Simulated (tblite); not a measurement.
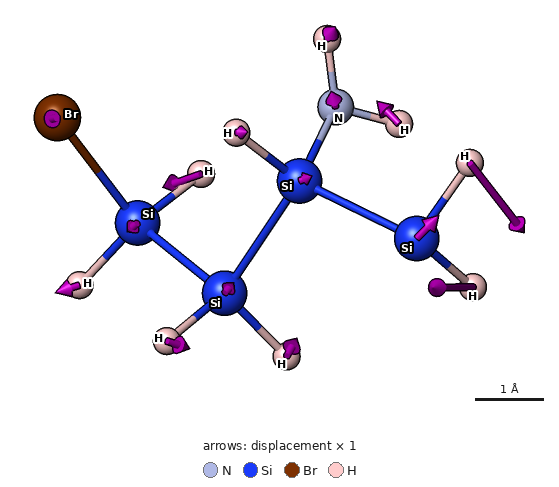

This is a relaxation of Si$_{4}$NH$_{9}$Br (multiplicity 2). The starting structure is drawn; purple arrows show the displacements, at their true length. The two geometries are superimposed by the best rigid fit.

The picture is a ball-and-stick view, seen at a tilt.

Computed with tblite 0.8.0, GFN2-xTB geometry optimisation, gas phase. 

### Which element moves most?

Hydrogen: up to 2.20 Å, against 0.51 Å for silicon.

### What did the optimiser do to the structure, and how much energy did it gain?

An H atom moves most after the best rigid fit: 2.20 Å. Largest moves by element: H 2.20 Å, Si 0.51 Å, Br 0.42 Å, N 0.34 Å. Among the contacts that change: Si–Si 2.241 → 2.341 Å, Si–Si 2.236 → 2.318 Å, Si–Si 2.239 → 2.290 Å, N–Si 1.783 → 1.738 Å. Bond angles that change, for instance: Si–Si–Si 104.5° → 119.3°, Si–Si–H 106.1° → 118.4°, Si–Si–Si 109.6° → 121.6°. Among other motions, groups turn about Si–Si by about 110°, N–Si by about 20°. After 151 geometry steps the energy has fallen by 16.7 kcal/mol.

Run time: the GFN2-xTB geometry optimisation behind this (15 atoms in its input) took 1.4 s on one thread of Arm Neoverse V2, with a peak memory of 0.18 GiB. The host was shared with other jobs, which can slow a run.
